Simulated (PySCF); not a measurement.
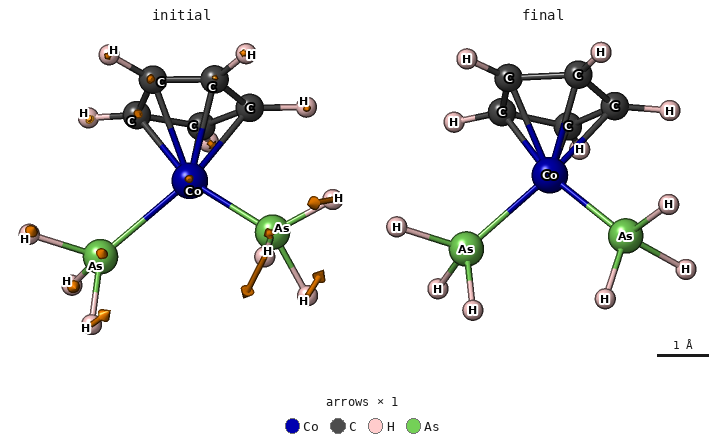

The structure of C$_{5}$H$_{11}$As$_{2}$Co before (left) and after (right) a relaxation, at one scale. The orange arrows give the displacements, at their true length.

The picture is a ball-and-stick view, seen at a tilt.

The start comes from GFN2-xTB. Its atoms were then displaced at random by about 0.03 Å.

All numbers below come from PBE0-D3(BJ)/def2-SVP geometry optimisation, gas phase in PySCF. 

Q: Summarise the run.

A: The atom that moves furthest after the best rigid fit is an H atom (1.24 Å). By element the largest moves are H 1.24 Å, As 0.31 Å, C 0.20 Å, Co 0.18 Å. Near-neighbour distances that change, for instance: As–As 3.659 → 3.265 Å, C–C 1.228 → 1.408 Å, As–H 1.376 → 1.525 Å, C–Co 2.227 → 2.095 Å. Bond angles that change, for instance: C–C–H 116.5° → 125.9°, Co–C–H 134.3° → 126.2°, C–C–H 118.4° → 125.7°. Among other motions, torsion angles change about As–Co by about 45°. The energy falls by 1.815 eV in 40 geometry steps. Cost: 8.5 min on 2 threads of AMD EPYC 9R45 96-Core Processor, on a shared host.
